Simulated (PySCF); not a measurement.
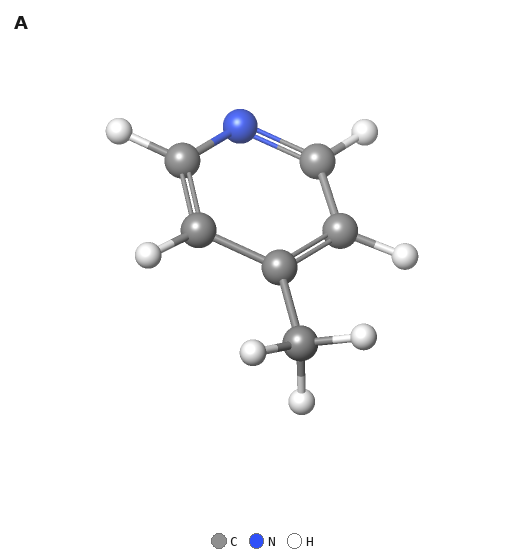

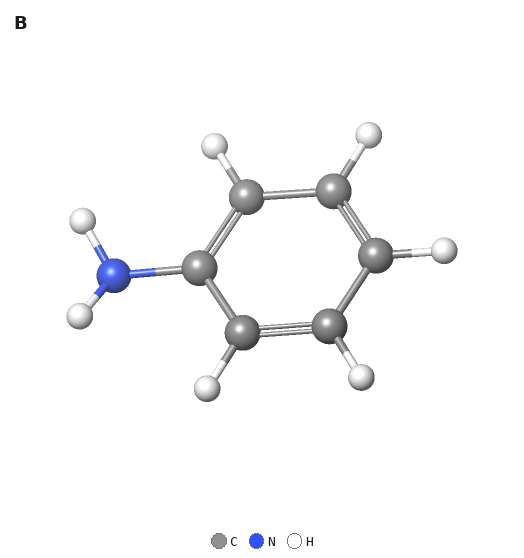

2 stationary structures of one formula. Geometries: PBE0-D3(BJ)/def2-SVP. Electronic energies: PBE0-D3(BJ)/def2-SVP (PySCF 2.14.0), without zero-point energy. No frequency run is at hand to confirm each as a minimum.

> Which structure is the most stable?

B is lowest; A lies 5.1 kcal/mol above it. A is `Cc1ccncc1`, B is `Nc1ccccc1`.

Of two timed runs behind this (PBE0-D3(BJ)/def2-SVP geometry optimisation; inputs of 14 atoms), the shorter needed 31 s of wall time and the longer 3.6 min, on one thread (processor not recorded).
